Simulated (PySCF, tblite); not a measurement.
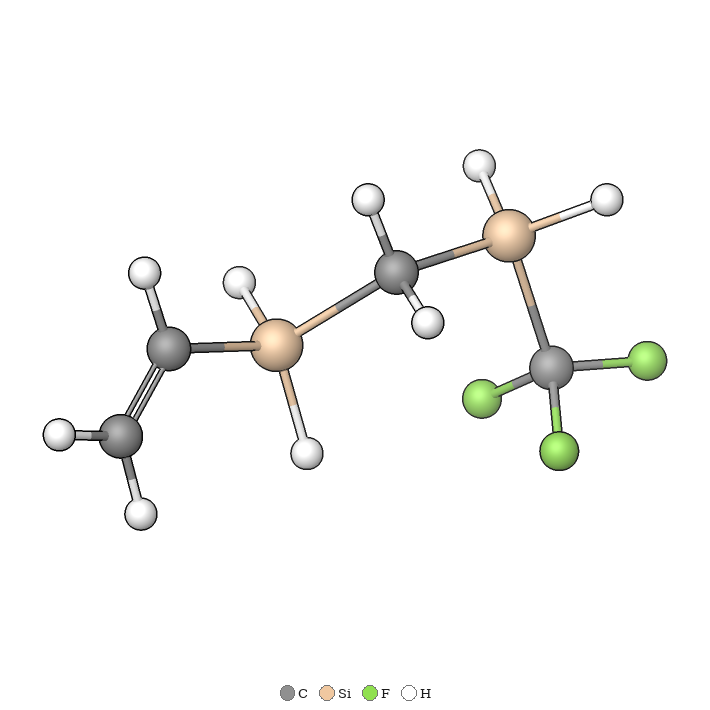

The picture shows a molecular structure as a ball-and-stick model.

The computed structure is the end point of a GFN2-xTB optimisation. A GFN2-xTB frequency run at this geometry shows a minimum.

Count the atoms of each element.

C₄H₉F₃Si₂, 18 atoms: 4 carbon, 9 hydrogen, 3 fluorine and 2 silicon.

Name functional groups in it.

Among them: alkene, C–F bond, Si–H bond.

Give the symmetry (Schoenflies symbol).

C1.

What is its SMILES?

C=C[SiH2]C[SiH2]C(F)(F)F

The parts below concern this one geometry. Atoms keep their numbers from picture to picture.

Bond orders

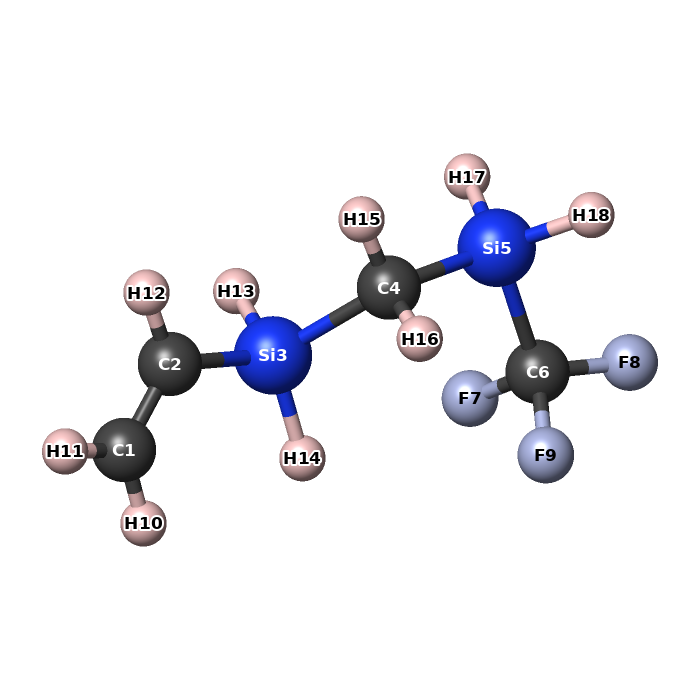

Every bond is drawn as one stick. A GFN2-xTB frequency run at this geometry shows a minimum. Method: PBE0/pcSseg-1 (PySCF 2.14.0).

Which bond between heavy atoms has the highest Mayer bond order?

C1–C2, 2.00, at a length of 1.324 Å.

List the Mayer bond orders of C1–C2, C2–Si3, Si3–C4, C4–Si5, Si5–C6, C6–F7, C6–F8, C6–F9 (bonds between heavy atoms, one of each equivalent set).

```tsv
bond	Mayer order	length (Å)
C1–C2	2.00	1.324
C2–Si3	0.89	1.885
Si3–C4	0.86	1.926
C4–Si5	0.96	1.884
Si5–C6	0.80	1.947
C6–F7	0.95	1.351
C6–F8	0.97	1.349
C6–F9	0.96	1.351
```

Electronic properties

A GFN2-xTB frequency run at this geometry shows a minimum. Properties computed with PBE0/pcSseg-1, gas phase (PySCF 2.14.0).

Predict the main results.

- dipole moment: 3.20 D
- HOMO energy (Kohn–Sham orbital): −8.07 eV
- LUMO energy (Kohn–Sham orbital): −0.53 eV
- HOMO–LUMO gap: 7.54 eV

NMR shielding

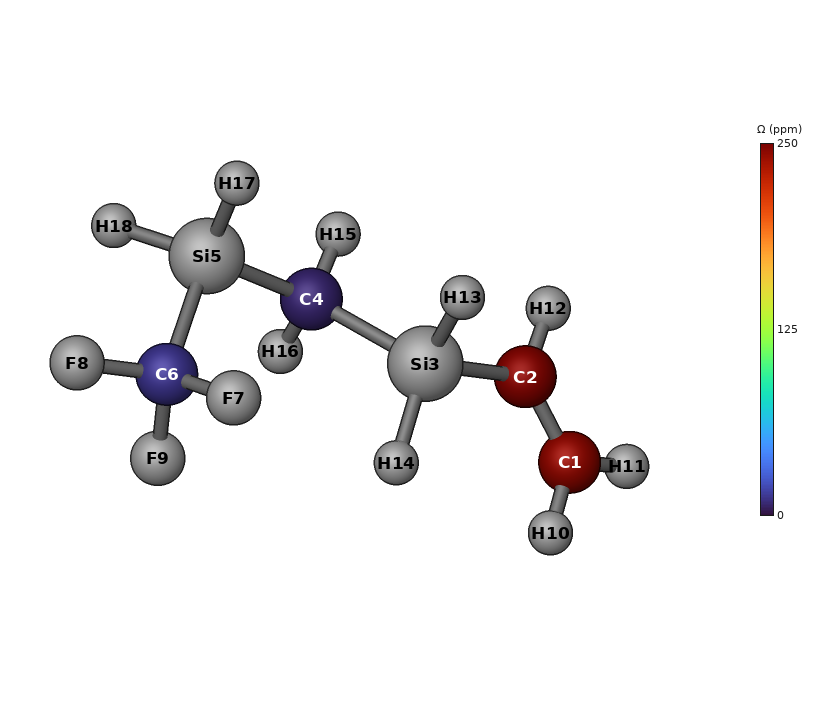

The C atoms are coloured by the span of their shielding tensor. A GFN2-xTB frequency run at this geometry shows a minimum. Method: GIAO PBE0/pcSseg-1 NMR shielding, non-relativistic, gas phase (PySCF 2.14.0). Principal shieldings σ11 ≤ σ22 ≤ σ33, span Ω = σ33 − σ11, skew κ = 3(σiso − σ22)/Ω.

Give the shielding tensors of the C atoms.

```
atom    σ11    σ22    σ33   σiso      Ω      κ
  C1  −81.8   49.3  163.0   43.5  244.8  −0.07
  C2  −75.1   35.6  172.3   44.3  247.4   0.11
  C4  192.9  197.4  200.7  197.0    7.8  −0.15
  C6   41.9   43.9   54.1   46.6   12.3   0.66
```

Shieldings and span in ppm.

Charges

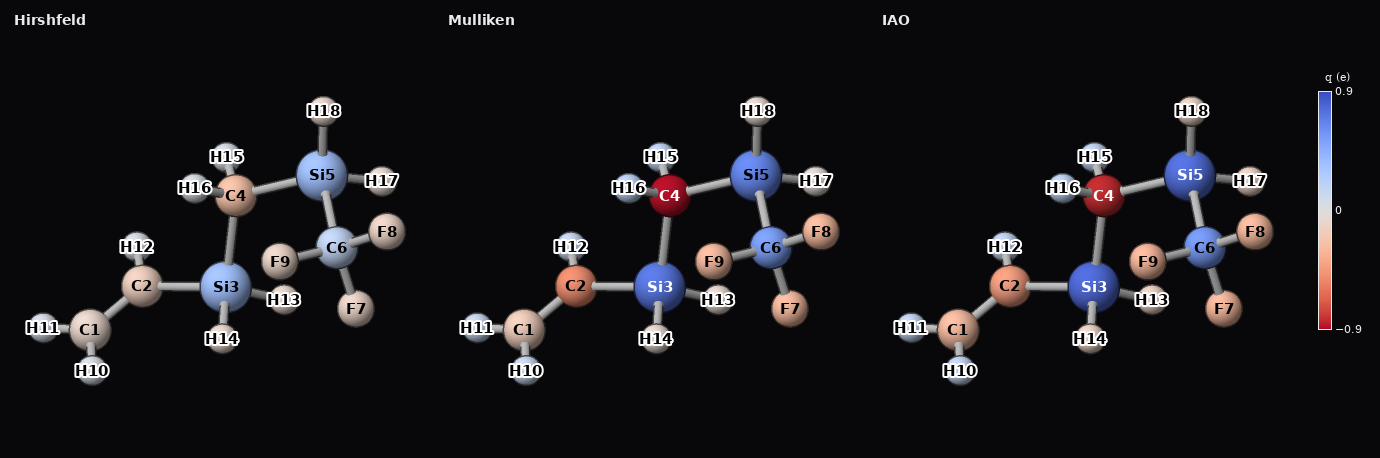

Atomic charges of one calculation by 3 schemes, on one colour scale. A GFN2-xTB frequency run at this geometry shows a minimum. Method: PBE0/pcSseg-1 (PySCF 2.14.0).

On which atom do the schemes disagree most?

On C4 (from −0.88 to −0.25 e).

List the charges (e), one line for each set of equivalent atoms.

| atom | Hirshfeld | Mulliken | IAO |
| --- | --- | --- | --- |
| C1 | −0.08 | −0.15 | −0.27 |
| C2 | −0.14 | −0.49 | −0.42 |
| Si3 | 0.34 | 0.71 | 0.76 |
| C4 | −0.25 | −0.88 | −0.83 |
| Si5 | 0.33 | 0.63 | 0.74 |
| C6 | 0.17 | 0.52 | 0.55 |
| F7 | −0.10 | −0.28 | −0.29 |
| F8 | −0.11 | −0.28 | −0.29 |
| F9 | −0.10 | −0.28 | −0.29 |
| H10 | 0.05 | 0.12 | 0.15 |
| H11 | 0.05 | 0.12 | 0.15 |
| H12 | 0.04 | 0.13 | 0.15 |
| H13 | −0.08 | −0.07 | −0.13 |
| H14 | −0.07 | −0.06 | −0.11 |
| H15 | 0.05 | 0.17 | 0.17 |
| H16 | 0.05 | 0.19 | 0.17 |
| H17 | −0.07 | −0.05 | −0.11 |
| H18 | −0.07 | −0.06 | −0.11 |

Mulliken values depend strongly on the basis set and can even reverse the polarity of a bond. The geometry is semi-empirical. Around Si such bond lengths and angles can be off by a tenth of an ångström or more and by several degrees, and values that hang on the shape move with them.

Wall time with 18 atoms in the input: PBE0/pcSseg-1 NMR shielding in PySCF, 2.7 min, on one thread of Intel Xeon at 2.5 GHz. Time covers all that its run computed. The hosts were shared, so the times are rough.
